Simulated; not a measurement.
# Geometry relaxation of SiCl3

SiCl3, multiplicity 2, computed with wB97X-V/def2-SVP, UKS.

The geometry comes from this level: PBE0-D4/def2-TZVP. Figures and captions count atoms from 1; the log counts them from 0 in places.

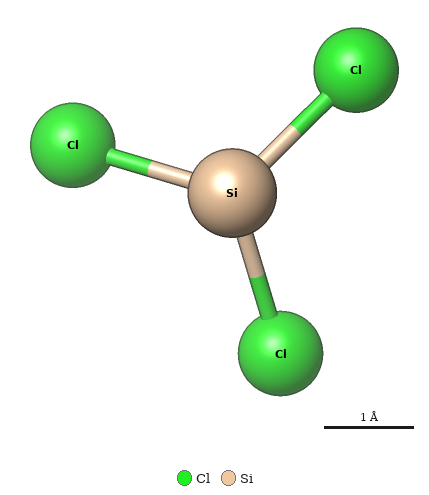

The input geometry (ball-and-stick view, seen on its broad side).

### Input file
```yaml
crystal:
  periodic: [false, false, false]
  atoms:
    - {symbol: Cl, position_ang: [-1.524800, -0.591600, 1.030100]}
    - {symbol: Si, position_ang: [0.116100, 0.389400, 0.310600]}
    - {symbol: Cl, position_ang: [1.694700, -0.903800, 0.219000]}
    - {symbol: Cl, position_ang: [-0.286000, 1.105900, -1.559700]}
basis:
  gaussian:
    orbitals: def2-SVP
magnetization:
  spin_polarized: true
  initial_magnetization: 1
hamiltonian:
  xc: {name: wB97X-V}
relax: {}
```

Run on 1 thread of Intel Xeon @ 2.50GHz (Skylake/Cascade Lake), 12 GiB of memory available, shared host.

Run as:
```bash
dft run input.yaml --threads 1 --pin off --max-ram 3480MiB --events-out events.jsonl --progress --plain --runs-dir runs
```

### Output
```
The last accepted step is kept in runs//last_step.txt (removed where the run ends without a failure and the disk answers)
Functional definition: wB97X-V
  name "wB97X-V"
  parameter omega = 0.3/bohr
  parameter cx = 0.167
  parameter cx1 = 0.603
  parameter cx2 = 1.194
  parameter css0 = 0.556
  parameter css1 = -0.257
  parameter cos0 = 1.219
  parameter cos1 = -1.850
  parameter b = 6.0
  parameter c = 0.01
  exchange = spin_sum(e_x_unif_sr(omega)*poly(b97_u_x, 1 - cx, cx1, cx2)) + cx*exact_x_sr(omega) + exact_x_lr(omega)
  correlation = spin_sum(e_c_pw_same_spin*poly(b97_u_same, css0, css1))
      + integral(e_c_pw_opposite_spin*poly(b97_u_opposite, cos0, cos1)) + vv10(b, c)
692 factors; integrals over basis functions are off by at most 1.1e-4 eV
240 factors; integrals over basis functions are off by at most 3.6e-7 eV
mean field evaluation 1: about -45425.8044 eV, gradient 1.4e1 eV
mean field evaluation 2: about -45426.4036 eV, gradient 1.1e1 eV
mean field evaluation 4: about -45427.0372 eV, gradient 3.0e-1 eV
mean field evaluation 8: about -45427.0468 eV, gradient 7.8e-3 eV
mean field -45427.04682243 eV, -1669.4131791661 hartree, gradient 4.9e-5 eV, S^2 0.752130; 0 other end points of the search recorded, 0 dependent functions left out
the calculation of the forces begins
reference -45427.04682186 eV, -1669.4131791450 hartree; 33, 32 occupied and 39, 40 virtual orbitals, 692 factors
relax step   1: F+E_penalty+E_count = -45427.04682243 eV  Δ(F+E_penalty+E_count) = +0.000e0 eV  max|allowed force component| = 2.694e-1 eV/Å  Δτ_max = 0.0000 Å  (25 SCF iters, accepted)
these checks for a lower state are left out or cut short: starts, cluster_reference, orbital_swaps, neighbouring_geometries, increment
692 factors; integrals over basis functions are off by at most 9.9e-5 eV
240 factors; integrals over basis functions are off by at most 3.6e-7 eV
mean field evaluation 16: about -45427.0404 eV, gradient 1.1e0 eV
mean field -45427.05243533 eV, -1669.4133854365 hartree, gradient 4.2e-5 eV, S^2 0.752304; 0 other end points of the search recorded, 0 dependent functions left out
the calculation of the forces begins
reference -45427.05243474 eV, -1669.4133854146 hartree; 33, 32 occupied and 39, 40 virtual orbitals, 692 factors
relax step   2: F+E_penalty+E_count = -45427.05243533 eV  Δ(F+E_penalty+E_count) = -5.613e-3 eV  max|allowed force component| = 6.956e-2 eV/Å  Δτ_max = 0.0200 Å  (26 SCF iters, accepted)
these checks for a lower state are left out or cut short: starts, cluster_reference, orbital_swaps, neighbouring_geometries, increment
692 factors; integrals over basis functions are off by at most 1.0e-4 eV
240 factors; integrals over basis functions are off by at most 3.6e-7 eV
mean field -45427.05277125 eV, -1669.4133977813 hartree, gradient 3.8e-5 eV, S^2 0.752273; 0 other end points of the search recorded, 0 dependent functions left out
the calculation of the forces begins
reference -45427.05277066 eV, -1669.4133977596 hartree; 33, 32 occupied and 39, 40 virtual orbitals, 692 factors
relax step   3: F+E_penalty+E_count = -45427.05277125 eV  Δ(F+E_penalty+E_count) = -3.359e-4 eV  max|allowed force component| = 6.695e-3 eV/Å  Δτ_max = 0.0069 Å  (27 SCF iters, accepted)
692 factors; integrals over basis functions are off by at most 1.0e-4 eV
240 factors; integrals over basis functions are off by at most 3.6e-7 eV
mean field evaluation 32: about -45427.0455 eV, gradient 1.1e-1 eV
```

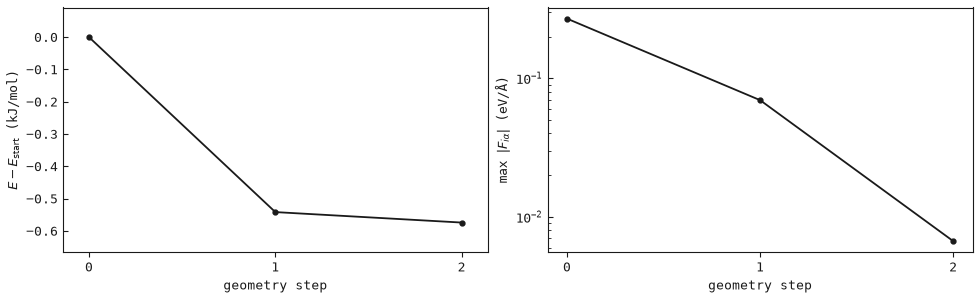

Progress of the relaxation, step by step (the first geometry is step 0 here and step 1 in the log). The atom that moves furthest after the best rigid fit is Si2 (0.013 Å). Largest moves by element: Si 0.013 Å, Cl 0.009 Å. Among the contacts that change: Cl1–Si2 2.043 → 2.056 Å. The energy falls by 0.57 kJ/mol in 2 geometry steps. Largest force component: 0.27 eV/Å at the start, 0.0067 eV/Å at the end. (Atoms are counted from 1 in the order of the input.)

```
mean field -45427.05277125 eV, -1669.4133977813 hartree, gradient 3.8e-5 eV, S^2 0.752273; 1 other end points of the search recorded, 0 dependent functions left out
the calculation of the forces begins
reference -45427.05277066 eV, -1669.4133977596 hartree; 33, 32 occupied and 39, 40 virtual orbitals, 692 factors
Total energy: -45427.05277066 eV, -1669.4133977596 hartree
Atom 0 at    -1.532235    -0.596793     1.032235 Å, force     0.005609     0.001581    -0.004482 eV/Å
Atom 1 at     0.119004     0.399331     0.318692 Å, force     0.000172     0.000562     0.000438 eV/Å
Atom 2 at     1.701068    -0.910204     0.217431 Å, force    -0.006695     0.002799    -0.001408 eV/Å
Atom 3 at    -0.287837     1.107566    -1.568357 Å, force     0.000914    -0.004942     0.005452 eV/Å
Dipole moment:     0.038529     0.129361     0.103252 e Å
```

### Trajectory as extended XYZ (Å, eV, eV/Å), 3 frames, from step=1 to step=3
```
4
Properties=species:S:1:pos:R:3:forces:R:3 step=1 energy=-45427.04682
Cl   -1.5248   -0.5916    1.0301   -0.2185  -0.1488   0.0743
Si    0.1161    0.3894    0.3106    0.0797   0.2694   0.2140
Cl    1.6947   -0.9038    0.2190    0.1963  -0.1886  -0.0311
Cl   -0.2860    1.1059   -1.5597   -0.0576   0.0680  -0.2572
4
Properties=species:S:1:pos:R:3:forces:R:3 step=2 energy=-45427.05243
Cl   -1.5318   -0.5982    1.0301    0.0315   0.0306   0.0001
Si    0.1205    0.4045    0.3229   -0.0207  -0.0696  -0.0556
Cl    1.6994   -0.9113    0.2157   -0.0213   0.0354   0.0138
Cl   -0.2881    1.1048   -1.5687    0.0105   0.0036   0.0418
4
Properties=species:S:1:pos:R:3:forces:R:3 step=3 energy=-45427.05277
Cl   -1.5322   -0.5968    1.0322    0.0056   0.0016  -0.0045
Si    0.1190    0.3993    0.3187    0.0002   0.0006   0.0004
Cl    1.7011   -0.9102    0.2174   -0.0067   0.0028  -0.0014
Cl   -0.2878    1.1076   -1.5684    0.0009  -0.0049   0.0055
```

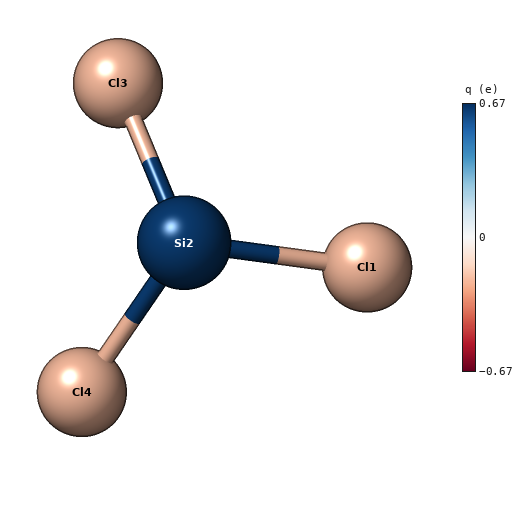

Mulliken charges, as the colour of each atom (ball-and-stick view, seen on its broad side; atoms are numbered from 1 in the order of the input). By element: Cl −0.21 and Si +0.64 e.

### Results in brief

```json
{"quantity": "outcome", "value": "converged"}
{"quantity": "total energy", "value": "−1669.413398 hartree"}
{"quantity": "basis functions", "value": "72"}
{"quantity": "largest force", "value": "0.007 eV/Å"}
{"quantity": "⟨S²⟩", "value": "0.752"}
{"quantity": "SCF solution under orbital rotations", "value": "stable"}
{"quantity": "dipole moment", "value": "0.82 D"}
{"quantity": "wall time", "value": "41 s"}
{"quantity": "peak memory", "value": "0.34 GiB"}
```
